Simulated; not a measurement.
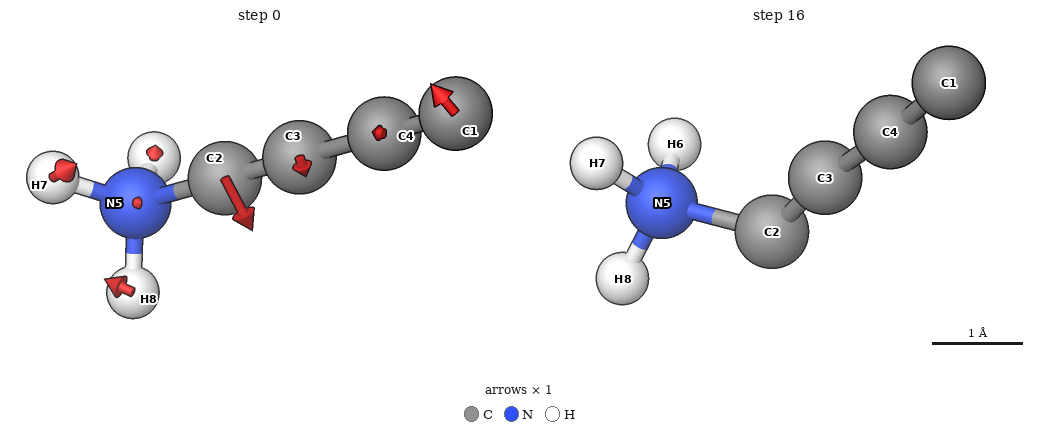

The structure of C4H3N before (left) and after (right) a relaxation, at one scale. The red arrows give the displacements, at their true length.

A ball-and-stick model, seen from a free direction.



These are results of an electronic-structure code, RKS PBE-D4/def2-SVP, not measurements.

Input
```yaml
crystal:
  periodic: [false, false, false]
  atoms:
    - {symbol: C, position_ang: [1.279559, 1.998606, -2.778819]}
    - {symbol: C, position_ang: [-0.025783, -0.039486, 0.055119]}
    - {symbol: C, position_ang: [0.395977, 0.619666, -0.861116]}
    - {symbol: C, position_ang: [0.874703, 1.366947, -1.900276]}
    - {symbol: N, position_ang: [-0.530351, -0.828730, 1.152093]}
    - {symbol: H, position_ang: [-0.461271, -0.310881, 2.028141]}
    - {symbol: H, position_ang: [0.003187, -1.692827, 1.247341]}
    - {symbol: H, position_ang: [-1.509211, -1.071344, 0.999212]}
basis:
  gaussian: {orbitals: def2-SVP}
hamiltonian: {xc: pbe, dispersion: d4}
relax: {f_tol: 0.03, max_steps: 250}
```

Command:
```bash
dft run in.yaml --threads 2 --pin off --events-out ev --progress --plain --max-ram 4352MiB
```

> Describe what moved and what it gained.

The atom that moves furthest after the best rigid fit is C2 (0.72 Å). By element the largest moves are C 0.72 Å, H 0.47 Å, N 0.11 Å. Near-neighbour distances that change, for instance: C1–C4 1.155 → 1.288 Å, C2–C3 1.205 → 1.278 Å, C3–C4 1.367 → 1.330 Å, N5–H7 1.020 → 1.047 Å. Among the angles between lasting bonds that change: C3–C2–N5 180.0° → 130.2°, C2–C3–C4 180.0° → 173.1°, C2–N5–H7 110.6° → 114.5°. After 15 accepted moves (16 points after the start) the energy has fallen by 107.1 kJ/mol. The largest force component goes from 11 to 0.024 eV/Å. The line search rejected the trial step at point 4 of the run, counted from 0. The forces were under the threshold at step 5 (counted from 0), but the run went on from there. Cost: 27 s on 2 threads of Intel Xeon Platinum 8259CL @ 2.50GHz, on a shared host.
